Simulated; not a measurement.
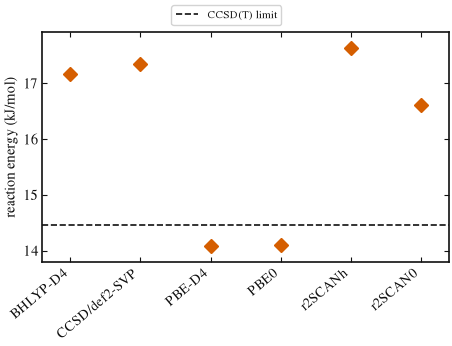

Electronic reaction energy of CH₄ClFGeO (C[O][GeH]([F])[Cl]) + CH₅N (CN) → CH₅ClFGeN (C[NH][GeH]([F])[Cl]) + CH₄O (CO) (SMILES in brackets) at several levels (functionals in def2-TZVPP unless a basis is named), isolated molecules at PBE0-D4 triple-zeta geometries, minima by their frequencies, no zero-point or thermal terms. The line is frozen-core CCSD(T) at the basis limit (MP2 extrapolated from triple and quadruple zeta, plus CCSD(T) less MP2 in a smaller set). No dispersion term is added to PBE0, r2SCANh and r2SCAN0. The distance of CCSD/def2-SVP to the limit includes basis error.

Question: Which level comes closest to the line (CCSD(T) limit), and which misses most?

Answer: Closest PBE0 (14.1 kJ/mol) and PBE-D4 (14.1 kJ/mol), against 14.5 kJ/mol; farthest r2SCANh (17.6 kJ/mol).

Question: What do zero-point energy and temperature add?

Answer: Zero-point change −1.0 kJ/mol; at 298.15 K and 1 bar the CCSD(T) limit plus thermal terms gives an enthalpy of reaction of 13.6 and a free energy of 14.1 kJ/mol (harmonic PBE0-D4 modes, ideal gas).

Note: no scalar relativity up to krypton; outer-core shells are correlated without core-valence functions, which makes the correlated values less sure; one conformer of each flexible molecule.
